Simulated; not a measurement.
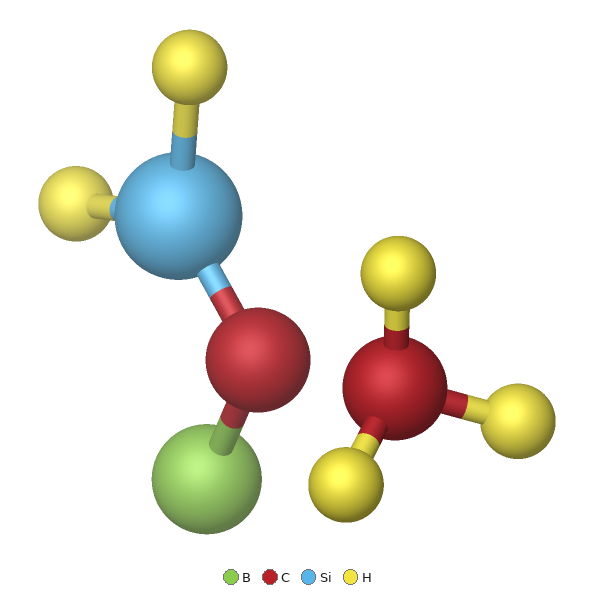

The picture shows the input geometry.

The calculation was set up as follows.

```yaml
crystal:
  periodic: [false, false, false]
  atoms:
    - {symbol: B, position_ang: [1.412477, -0.260714, -1.622790]}
    - {symbol: C, position_ang: [0.482284, 0.016428, -0.441244]}
    - {symbol: C, position_ang: [-1.077151, -0.815179, 0.152959]}
    - {symbol: Si, position_ang: [1.047367, 1.080696, 0.159444]}
    - {symbol: H, position_ang: [0.518004, 1.698221, 1.323418]}
    - {symbol: H, position_ang: [2.237819, 1.663833, -0.349648]}
    - {symbol: H, position_ang: [-1.815927, -0.773910, -0.606058]}
    - {symbol: H, position_ang: [-0.876094, -1.830451, 0.381867]}
    - {symbol: H, position_ang: [-1.423745, -0.313032, 1.019747]}
basis:
  gaussian: {orbitals: def2-SVP}
hamiltonian: {xc: pbe, dispersion: d4}
relax: {f_tol: 0.03, max_steps: 250}
```

Command:

```sh
dft run in.yaml --threads 2 --pin off --events-out ev --progress --plain --max-ram 4352MiB
```

Result (its end):

```
mean field -10693.20027836 eV, -392.9678621181 hartree, gradient 1.2e-5 eV, S^2 0.000000; 1 other end points of the search recorded, 0 dependent functions left out
the calculation of the forces begins
reference -10693.20031394 eV, -392.9678634257 hartree; 18, 18 occupied and 67, 67 virtual orbitals, 956 factors
Total energy: -10693.38019001 eV, -392.9744737494 hartree
Atom 0 at     1.617659    -0.616679    -0.619174 Å, force     0.009786     0.006973     0.001525 eV/Å
Atom 1 at     0.284975    -0.568947    -0.281970 Å, force    -0.003534    -0.008379    -0.001576 eV/Å
Atom 2 at    -1.148980    -0.778284    -0.014997 Å, force    -0.004220     0.006564     0.003258 eV/Å
Atom 3 at     1.471412     1.102550     0.047833 Å, force     0.001125    -0.005937    -0.003029 eV/Å
Atom 4 at     1.717439     1.530820     1.475319 Å, force    -0.000909     0.002493     0.001181 eV/Å
Atom 5 at     1.197547     2.353558    -0.753185 Å, force     0.000037     0.001591    -0.001328 eV/Å
Atom 6 at    -1.798856    -0.122187    -0.633905 Å, force     0.000388    -0.000107     0.001993 eV/Å
Atom 7 at    -1.422374    -1.828155    -0.253084 Å, force    -0.002239     0.000701    -0.001791 eV/Å
Atom 8 at    -1.413789    -0.606784     1.050859 Å, force    -0.000435    -0.003898    -0.000233 eV/Å
Dipole moment:    -0.267622     0.144331     0.119107 e Å
```

Timing: the run behind this (9 atoms in its input) took 44 s on 2 threads of Arm Neoverse V1. The host was shared, and the program was a development build.
